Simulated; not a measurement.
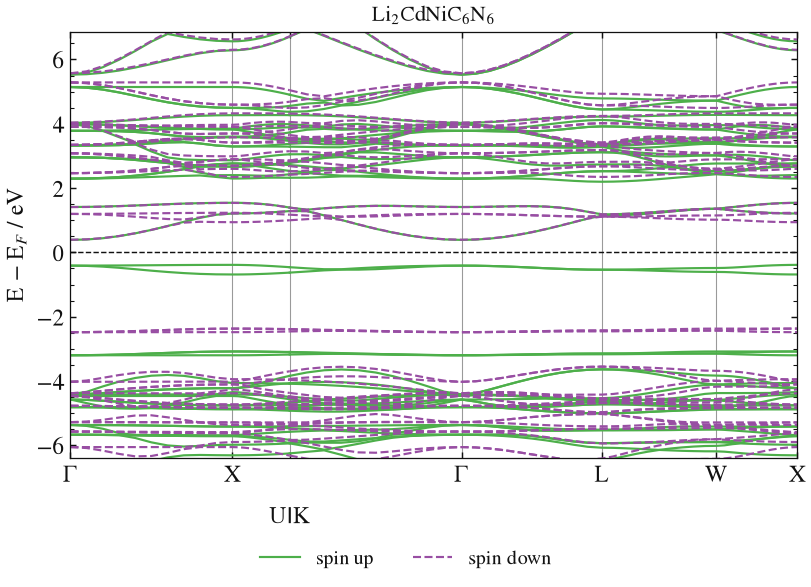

Band structure. Energies are counted from the Fermi level.

Which Bravais lattice do the labels of the path belong to?

Answer. A face-centred cubic lattice: the path Γ–X–U|K–Γ–L–W–X runs through the special points of its Brillouin zone.

System: Li₂CdNiC₆N₆, space group Fm-3m (No. 225), 16 atoms in the cell.

```yaml
crystal:
  lattice:
    - [0.00000, 5.53710, 5.53710]
    - [5.53710, 0.00000, 5.53710]
    - [5.53710, 5.53710, 0.00000]
  atoms:
    - { symbol: Li, position: [0.25000, 0.25000, 0.25000] }
    - { symbol: Li, position: [0.75000, 0.75000, 0.75000] }
    - { symbol: Cd, position: [0.50000, 0.50000, 0.50000] }
    - { symbol: Ni, position: [0.00000, 0.00000, 0.00000] }
    - { symbol: C, position: [0.81576, 0.18424, 0.18424] }
    - { symbol: C, position: [0.18424, 0.81576, 0.18424] }
    - { symbol: C, position: [0.18424, 0.18424, 0.81576] }
    - { symbol: C, position: [0.18424, 0.81576, 0.81576] }
    - { symbol: C, position: [0.81576, 0.18424, 0.81576] }
    - { symbol: C, position: [0.81576, 0.81576, 0.18424] }
    - { symbol: N, position: [0.70983, 0.29017, 0.29017] }
    - { symbol: N, position: [0.29017, 0.70983, 0.29017] }
    - { symbol: N, position: [0.29017, 0.29017, 0.70983] }
    - { symbol: N, position: [0.29017, 0.70983, 0.70983] }
    - { symbol: N, position: [0.70983, 0.29017, 0.70983] }
    - { symbol: N, position: [0.70983, 0.70983, 0.29017] }
```

Computed with an electronic-structure code: DFT PBE, scalar-relativistic, plane waves, PAW, spin-polarised, 4×4×4 k mesh, Gaussian smearing of 0.02 eV.

What does the band structure say about the gap?

Answer. The bands leave a gap. The gap along this path is 0.78 eV, from the valence-band top at X to the conduction-band bottom at Γ; the smallest direct gap, at Γ, is only slightly larger at 0.80 eV. The top filled level has spin up and the bottom empty one spin up.

Gaps of Fe, Co and Ni magnets come out somewhat low on these PAW datasets. The structure is an invented one, so it need not be a known or stable phase.

The run behind this (16 atoms in its input, 3 SCF iterations) took 2.6 min of wall time on one thread of Intel Xeon Platinum 8259CL (Skylake/Cascade Lake), with a peak memory of 1.9 GiB. The command was `dft run input.yaml --threads 1 --pin off --max-ram 2560MiB --backend cpu --events-out ev --progress --plain --runs-dir out`. The host was shared with other jobs. The program was a development build.
